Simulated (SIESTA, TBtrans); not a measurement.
# Green-function transport: two Ca(100) faces with their outer planes 2.6 Å apart, first of a series

Aim: the trend of the conductance over a series that starts from two Ca(100) faces with their outer planes 2.6 Å apart. The current runs along the third cell vector; the first and last atoms are layers of the leads.

Main program and level: SIESTA 5.4.2 and TBtrans 5.4.2; LDA, numerical atomic orbitals (SZP), PseudoDojo norm-conserving files converted to PSML; Green functions with half-infinite leads, in the first sound run; inputs show where later runs differ.

**1. Set-up**

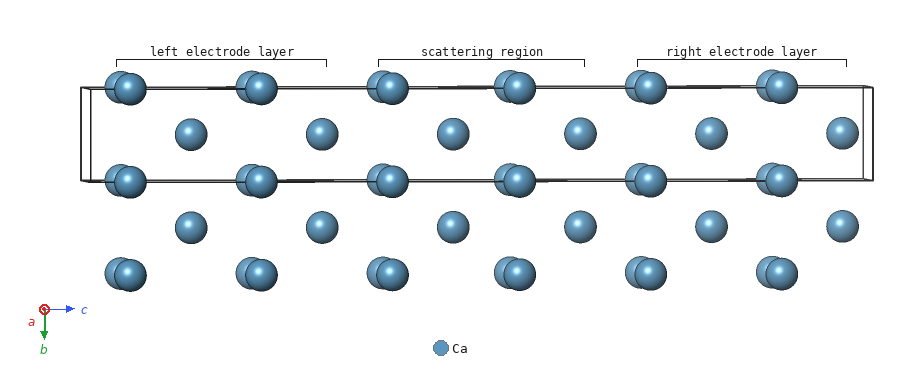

Start, viewed from the side, with the c axis across the page; calcium blue. 1×2×1 cells are drawn. Some periodic images of atoms are drawn too.

The cell holds 12 atoms: 12 Ca. Its edges and angles: a = 3.903 Å, b = 3.903 Å, c = 32.960 Å, α = 90.0°, β = 90.0°, γ = 90.0°. Regions: left electrode layer, 4 atoms (4 Ca); scattering region, 4 atoms (4 Ca); right electrode layer, 4 atoms (4 Ca). The structure's axis is c.

Structure file:

```xyz
12
Lattice="3.9032 0.0000 0.0000 0.0000 3.9032 0.0000 0.0000 0.0000 32.9600" Properties=species:S:1:pos:R:3 pbc="T T T"
Ca    0.0000    0.0000    1.3800
Ca    1.9516    1.9516    4.1400
Ca    0.0000    0.0000    6.9000
Ca    1.9516    1.9516    9.6600
Ca    0.0000    0.0000   12.4200
Ca    1.9516    1.9516   15.1800
Ca    0.0000    0.0000   17.7800
Ca    1.9516    1.9516   20.5400
Ca    0.0000    0.0000   23.3000
Ca    1.9516    1.9516   26.0600
Ca    0.0000    0.0000   28.8200
Ca    1.9516    1.9516   31.5800
```

**2. The electrode**

The half-infinite leads enter through self-energies, which come from the Hamiltonian of one bulk principal layer. This run also gives the lead's Fermi level, to which the junction is matched.

The input, ELEC.fdf:

```
SystemLabel ELEC
NumberOfAtoms 4
NumberOfSpecies 1
%block ChemicalSpeciesLabel
  1 20 Ca
%endblock ChemicalSpeciesLabel
LatticeConstant 1.0 Ang
%block LatticeVectors
  3.903229 0.000000 0.000000
  0.000000 3.903229 0.000000
  0.000000 0.000000 11.040000
%endblock LatticeVectors
AtomicCoordinatesFormat Ang
%block AtomicCoordinatesAndAtomicSpecies
  0.000000 0.000000 1.380000 1
  1.951615 1.951615 4.140000 1
  0.000000 0.000000 6.900000 1
  1.951615 1.951615 9.660000 1
%endblock AtomicCoordinatesAndAtomicSpecies
XC.Functional LDA
XC.Authors PW92
PAO.BasisSize SZP
PAO.EnergyShift 0.01 Ry
PAO.SplitNorm 0.15
Mesh.Cutoff 300 Ry
ElectronicTemperature 300 K
Spin non-polarized
MaxSCFIterations 200
SCF.MustConverge true
SCF.DM.Tolerance 0.0001
SCF.H.Tolerance 0.001 eV
SCF.Mixer.Method Pulay
SCF.Mixer.Weight 0.05
SCF.Mixer.History 10
WriteMullikenPop 1
%block kgrid.MonkhorstPack
  8 0 0 0.0
  0 8 0 0.0
  0 0 10 0.0
%endblock kgrid.MonkhorstPack
Diag.ParallelOverK true
TS.HS.Save true
```

Command:

```sh
OMP_NUM_THREADS=1 mpirun -n 2 siesta ELEC.fdf > s0.lead.out
```

The program printed:

```text
[set-up: chosen lines alone; mixer, timer, moment and ruler lines and repeats of a warning are left out throughout]
                           *  WELCOME TO SIESTA  *
reinit: Reading from file ELEC.fdf
reinit: System Label: ELEC
Semicore shell(s) with  8 electrons included in the valence for Ca
%block PAO.Basis                 # Define Basis set
# WARNING: This information might be incomplete!
Ca                    4                    # Species label, number of l-shells
 n=3   0   1                         # n, l, Nzeta
   3.202
   1.000
 n=4   0   1                         # n, l, Nzeta
   8.345
   1.000
 n=3   1   1                         # n, l, Nzeta
   3.640
   1.000
 n=4   1   1                         # n, l, Nzeta
   8.345
   1.000
%endblock PAO.Basis
siesta: System type = bulk
initatomlists: Number of atoms, orbitals, and projectors:      4    32    72
redata: Spin configuration                          = none
redata: Mesh Cutoff                                 =   300.0000 Ry
redata: Max. number of SCF Iter                     =      200
Total number of electrons:    40.000000
siesta: k-grid: Number of k-points = 360
Attempting to read DM from file... Failed...
InitMesh: MESH = 48 x 48 x 120 = 276480
InitMesh: Mesh cutoff (required, used) =   300.000   326.532 Ry
[...]
iscf     Eharris(eV)        E_KS(eV)     FreeEng(eV)     dDmax    Ef(eV) dHmax(eV)
   scf:    1    -4195.631424    -4203.493622    -4203.499478  1.289114 -3.002437  2.246289
   scf:    2    -4203.541619    -4203.517696    -4203.523554  0.004061 -3.009095  2.107445
   scf:    3    -4203.825788    -4203.687043    -4203.692763  0.058419 -3.104935  0.025266
   scf:    4    -4203.682579    -4203.685011    -4203.690699  0.006802 -3.118581  0.234254
   scf:    5    -4203.688733    -4203.687051    -4203.692772  0.006347 -3.110545  0.002609
mix: Pulay -- inversion failed, > SVD [rank/size] 2 / 4
   scf:    6    -4203.687051    -4203.687051    -4203.692772  0.000071 -3.110454  0.000035
SCF Convergence by DM+H criterion
max |DM_out - DM_in|         :     0.0000708570
max |H_out - H_in|      (eV) :     0.0000346160
SCF cycle converged after 6 iterations
[...]
siesta: E_KS(eV) =            -4203.6871
[...]
Max    0.000001    constrained
[...]
siesta: Final energy (eV):
siesta:  Band Struct. =   -1071.514033
siesta:       Kinetic =    1407.884538
siesta:       Hartree =    1051.413705
siesta:         Edftu =       0.000000
siesta:       Eso     =       0.000000
siesta:    Ext. field =       0.000000
siesta:         Exch. =    -700.636988
siesta:         Corr. =     -78.613308
siesta:     Bulk bias =       0.000000
siesta:   Exch.-corr. =    -779.250295
siesta:  Ion-electron =   -3843.903079
siesta:       Ion-ion =   -2039.831920
siesta:       Ekinion =       0.000000
siesta: D3 dispersion =       0.000000
siesta:         Total =   -4203.687051
siesta:         Fermi =      -3.110454
[...]
WARNING: BASIS_ENTHALPY and BASIS_HARRIS_ENTHALPY files are deprecated. They will be removed in future releases.
[...]
Mulliken Atomic Populations:
Atom #   charge [q] valence [e]  Species
     1    -0.000000   10.000000  Ca
     2     0.000000   10.000000  Ca
     3    -0.000000   10.000000  Ca
     4     0.000000   10.000000  Ca
--------------------
 Total     0.000000
[...]
Job completed
Job completed
```

Wall time 4.5 s (2 MPI ranks of Arm Neoverse V1, shared host); peak memory 0.4 GiB.

This step gave:

```
free energy                                    : -4203.6928 eV
Fermi energy                                   : -3.110 eV
orbitals                                       : 32
largest coupling past the next principal layer : 0 eV
```

SIESTA lists orbital radii in bohr. The longest on the lead's atoms, 8.35 bohr, is 4.42 Å, so two such orbitals overlap up to 8.83 Å; the nearest atoms of layers two apart are 14.07 Å apart. The projectors of the pseudopotentials let the Hamiltonian reach a little farther than the overlap.

A principal layer may touch only the next one. The stored Hamiltonian has no element past the next layer.

**3. The junction at zero bias, case gap 2.6 Å**

This step: LDA, numerical atomic orbitals (SZP), PseudoDojo norm-conserving files converted to PSML; periodic run of the junction (SIESTA 5.4.2).

The junction runs as a periodic cell, and its Hamiltonian is saved for the transmission.

The input, DEV.fdf:

```
SystemLabel DEV
NumberOfAtoms 12
NumberOfSpecies 1
%block ChemicalSpeciesLabel
  1 20 Ca
%endblock ChemicalSpeciesLabel
LatticeConstant 1.0 Ang
%block LatticeVectors
  3.903229 0.000000 0.000000
  0.000000 3.903229 0.000000
  0.000000 0.000000 32.960000
%endblock LatticeVectors
AtomicCoordinatesFormat Ang
%block AtomicCoordinatesAndAtomicSpecies
  0.000000 0.000000 1.380000 1
  1.951615 1.951615 4.140000 1
  0.000000 0.000000 6.900000 1
  1.951615 1.951615 9.660000 1
  0.000000 0.000000 12.420000 1
  1.951615 1.951615 15.180000 1
  0.000000 0.000000 17.780000 1
  1.951615 1.951615 20.540000 1
  0.000000 0.000000 23.300000 1
  1.951615 1.951615 26.060000 1
  0.000000 0.000000 28.820000 1
  1.951615 1.951615 31.580000 1
%endblock AtomicCoordinatesAndAtomicSpecies
XC.Functional LDA
XC.Authors PW92
PAO.BasisSize SZP
PAO.EnergyShift 0.01 Ry
PAO.SplitNorm 0.15
Mesh.Cutoff 300 Ry
ElectronicTemperature 300 K
Spin non-polarized
MaxSCFIterations 200
SCF.MustConverge true
SCF.DM.Tolerance 0.0001
SCF.H.Tolerance 0.001 eV
SCF.Mixer.Method Pulay
SCF.Mixer.Weight 0.05
SCF.Mixer.History 10
WriteMullikenPop 1
%block kgrid.MonkhorstPack
  8 0 0 0.0
  0 8 0 0.0
  0 0 2 0.0
%endblock kgrid.MonkhorstPack
%block TS.Elecs
  Left
  Right
%endblock TS.Elecs
%block TS.Elec.Left
  HS ELEC.TSHS
  chemical-potential Left
  semi-inf-direction -A3
  electrode-position 1
  bulk true
  Eta 0.0001 eV
  Out-of-core true
  tbt.Out-of-core false
%endblock TS.Elec.Left
%block TS.Elec.Right
  HS ELEC.TSHS
  chemical-potential Right
  semi-inf-direction +A3
  electrode-position end -1
  bulk true
  Eta 0.0001 eV
  Out-of-core true
  tbt.Out-of-core false
%endblock TS.Elec.Right
%block TS.ChemPots
  Left
  Right
%endblock TS.ChemPots
%block TS.ChemPot.Left
  mu V/2
  contour.eq
    begin
      C-Left
      T-Left
    end
%endblock TS.ChemPot.Left
%block TS.Contour.C-Left
  part circle
  from -70.0 eV + V/2 to -10 kT + V/2
  points 40
  method g-legendre
%endblock TS.Contour.C-Left
%block TS.Contour.T-Left
  part tail
  from prev to inf
  points 10
  method g-fermi
%endblock TS.Contour.T-Left
%block TS.ChemPot.Right
  mu -V/2
  contour.eq
    begin
      C-Right
      T-Right
    end
%endblock TS.ChemPot.Right
%block TS.Contour.C-Right
  part circle
  from -70.0 eV - V/2 to -10 kT - V/2
  points 40
  method g-legendre
%endblock TS.Contour.C-Right
%block TS.Contour.T-Right
  part tail
  from prev to inf
  points 10
  method g-fermi
%endblock TS.Contour.T-Right
TS.Elecs.Neglect.Principal true
TS.Contours.Eq.Pole 2.5 eV
%block TS.Contours.nEq
  neq
%endblock TS.Contours.nEq
%block TS.Contour.nEq.neq
  part line
  from -|V|/2 - 5 kT to |V|/2 + 5 kT
  delta 0.02 eV
  method mid-rule
%endblock TS.Contour.nEq.neq
Diag.ParallelOverK true
SaveElectrostaticPotential true
DM.UseSaveDM true
SolutionMethod diagon
TS.HS.Save true
```

Command:

```sh
OMP_NUM_THREADS=1 mpirun -n 2 siesta DEV.fdf > s0.scf0.out
```

The program printed:

```text
[set-up: chosen lines alone; mixer, timer, moment and ruler lines and repeats of a warning are left out throughout]
                           *  WELCOME TO SIESTA  *
reinit: Reading from file DEV.fdf
reinit: System Label: DEV
Semicore shell(s) with  8 electrons included in the valence for Ca
# WARNING: This information might be incomplete!
siesta: System type = bulk
initatomlists: Number of atoms, orbitals, and projectors:     12    96   216
redata: Spin configuration                          = none
redata: Mesh Cutoff                                 =   300.0000 Ry
redata: Max. number of SCF Iter                     =      200
Total number of electrons:   120.000000
siesta: k-grid: Number of k-points = 77
Attempting to read DM from file... Failed...
InitMesh: MESH = 48 x 48 x 360 = 829440
InitMesh: Mesh cutoff (required, used) =   300.000   329.710 Ry
[...]
iscf     Eharris(eV)        E_KS(eV)     FreeEng(eV)     dDmax    Ef(eV) dHmax(eV)
   scf:    1   -12586.199798   -12610.412848   -12610.429686  1.291939 -2.966622  2.488976
   scf:    2   -12610.531200   -12610.479685   -12610.496494  0.004482 -2.973157  2.628139
   scf:    3   -12610.533619   -12610.519239   -12610.535930  0.004469 -2.976869  2.468630
   scf:    4   -12611.382938   -12610.994247   -12611.009850  0.056347 -3.066472  0.133605
   scf:    5   -12610.996240   -12610.995493   -12611.011030  0.002825 -3.071412  0.026389
   scf:    6   -12610.995771   -12610.995674   -12611.011210  0.000852 -3.071570  0.019930
   scf:    7   -12610.995425   -12610.995595   -12611.011111  0.000785 -3.073814  0.047743
   scf:    8   -12610.995434   -12610.995621   -12611.011173  0.001372 -3.071869  0.056602
   scf:    9   -12610.994540   -12610.995324   -12611.010836  0.001879 -3.076238  0.102864
   scf:   10   -12610.994777   -12610.995059   -12611.010563  0.000388 -3.077088  0.130791
   scf:   11   -12610.995946   -12610.995672   -12611.011217  0.001159 -3.075924  0.026840
   scf:   12   -12610.995736   -12610.995712   -12611.011267  0.000558 -3.075179  0.004562
   scf:   13   -12610.995706   -12610.995709   -12611.011267  0.000102 -3.075293  0.002943
   scf:   14   -12610.995712   -12610.995711   -12611.011267  0.000043 -3.075349  0.000120
SCF Convergence by DM+H criterion
max |DM_out - DM_in|         :     0.0000428807
max |H_out - H_in|      (eV) :     0.0001196788
SCF cycle converged after 14 iterations
[...]
siesta: E_KS(eV) =           -12610.9957
[...]
Max    0.268668    constrained
[...]
siesta: Final energy (eV):
siesta:  Band Struct. =   -3214.706589
siesta:       Kinetic =    4224.448580
siesta:       Hartree =    3152.708511
siesta:         Edftu =       0.000000
siesta:       Eso     =       0.000000
siesta:    Ext. field =       0.000000
siesta:         Exch. =   -2102.184592
siesta:         Corr. =    -235.868290
siesta:     Bulk bias =       0.000000
siesta:   Exch.-corr. =   -2338.052882
siesta:  Ion-electron =  -11529.211748
siesta:       Ion-ion =   -6120.888171
siesta:       Ekinion =       0.000000
siesta: D3 dispersion =       0.000000
siesta:         Total =  -12610.995711
siesta:         Fermi =      -3.075349
siesta: Atomic forces (eV/Ang):
siesta:      1    0.000001    0.000001    0.003315
siesta:      2   -0.000001   -0.000001   -0.001544
siesta:      3    0.000001    0.000001    0.001028
siesta:      4   -0.000001   -0.000001   -0.001859
siesta:      5    0.000001    0.000001    0.008504
siesta:      6   -0.000001   -0.000001   -0.268668
siesta:      7    0.000001    0.000001    0.268668
siesta:      8   -0.000001   -0.000001   -0.008504
siesta:      9    0.000001    0.000001    0.001860
siesta:     10   -0.000001   -0.000001   -0.001028
siesta:     11    0.000001    0.000001    0.001545
siesta:     12   -0.000001   -0.000001   -0.003315
siesta: ----------------------------------------
siesta:    Tot   -0.000001   -0.000001    0.000001
[...]
WARNING: BASIS_ENTHALPY and BASIS_HARRIS_ENTHALPY files are deprecated. They will be removed in future releases.
[...]
Mulliken Atomic Populations:
Atom #   charge [q] valence [e]  Species
     1    -0.000059   10.000059  Ca
     2     0.000147    9.999853  Ca
     3     0.000172    9.999828  Ca
     4     0.000614    9.999386  Ca
     5     0.006351    9.993649  Ca
     6    -0.007224   10.007224  Ca
     7    -0.007224   10.007224  Ca
     8     0.006351    9.993649  Ca
     9     0.000614    9.999386  Ca
    10     0.000172    9.999828  Ca
    11     0.000147    9.999853  Ca
    12    -0.000059   10.000059  Ca
--------------------
 Total    -0.000000
[...]
Job completed
Job completed
```

The job ended after 18 s (2 MPI ranks; peak memory 0.57 GiB).

This step gave:

- free energy: -12611.0113 eV
- Fermi energy: -3.075 eV
- orbitals: 96
- lead step: -0.03404 eV

The potential energy less E_F, planar mean oscillates, so the rows of the table below give means over windows of 2.75 Å about each position, cut where the curve ends. Its maxima inside the range that stand out by 2 % of the span (Å: eV): 2.7: 0.0985, 5.5: 0.0918, 8.2: 0.0886, 11.1: 0.0838, 13.8: 0.0912, 16.5: -0.489, 19.1: 0.0912, 21.9: 0.0838, 24.7: 0.0886, 27.5: 0.0918, 30.2: 0.0985. Its minima: 1.5: -12.3, 4.2: -12.4, 7.0: -12.4, 9.7: -12.5, 12.5: -12.5, 15.2: -12.6, 17.9: -12.4, 20.6: -12.4, 23.3: -12.5, 26.1: -12.5, 28.8: -12.6, 31.6: -12.6.

Electrostatic, planar mean. Potential energy less E_F, planar mean against z; means over each step:

| z (Å) | potential energy less E_F, planar mean (eV) |
| --- | --- |
| 1.38 | -4.55 |
| 4.12 | -4.55 |
| 6.88 | -4.55 |
| 9.62 | -4.55 |
| 12.38 | -4.55 |
| 15.12 | -4.64 |
| 17.88 | -4.63 |
| 20.62 | -4.55 |
| 23.38 | -4.55 |
| 26.12 | -4.55 |
| 28.88 | -4.54 |
| 31.62 | -4.78 |

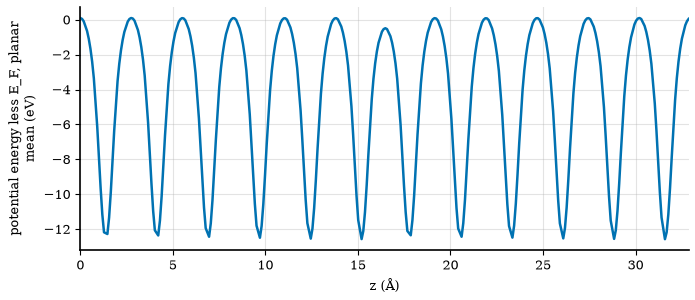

Potential energy less E_F, planar mean, plotted against z.

This run is periodic; the leads' self-energies come in only at the next step. Counted from each run's Fermi level, the end layer's on-site energies lie 0.034 eV from those of the bulk electrode, a small step on average.

[end of part 1 of 3]

[Logs are printed without paths, hosts, clocks, repeated set-up lines and the standing remarks that a program may print on its own settings, such as how far it seeks lower states.]

[Hosts, paths, dates, database ids (printed as entryN), source tags and the programs' standing remarks are cut or masked in the printed files.]

[The hand estimate by Mott's formula is printed only where it lies within 25 % of the full integral.]
